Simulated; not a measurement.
# Neighbours in KMgH₃, shell by shell

KMgH₃ in the cubic space group Pm3̄m; a = 3.913 Å. The picture shows the structure after relaxing cell and atoms with LDA.

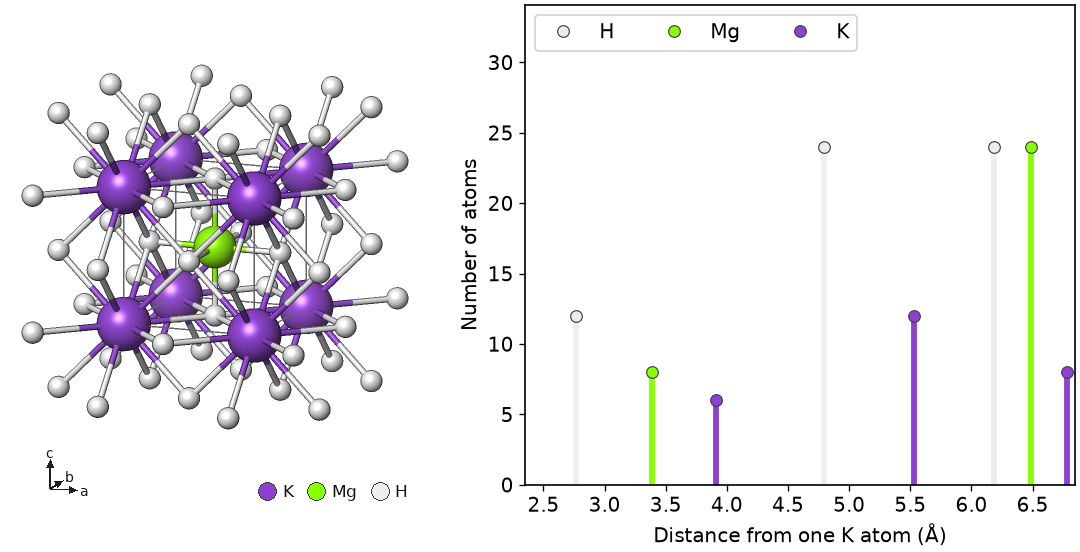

Counting outward from one K, the atoms come in shells: 12 H at 2.77 Å, 8 Mg at 3.39 Å, 6 K at 3.91 Å and 24 H at 4.79 Å. A pair distribution function has its peaks at these distances, each broadened by the atoms' motion. The nearest other K atoms lie 3.91 Å away, 1.41 times as far as the first shell.

| distance (Å) | element | atoms |
| --- | --- | --- |
| 2.767 | H | 12 |
| 3.389 | Mg | 8 |
| 3.913 | K | 6 |
| 4.792 | H | 24 |
| 5.534 | K | 12 |
| 6.187 | H | 24 |
| 6.489 | Mg | 24 |
| 6.777 | K | 8 |

The structure was constructed for the calculation and doesn't come from an experiment.

Run time: 2.8 s on 4 threads of Arm Neoverse V1, shared host (cell relaxation, LDA, KMgH3, 5 atoms, k-mesh 6×6×6, cutoff 420 eV).
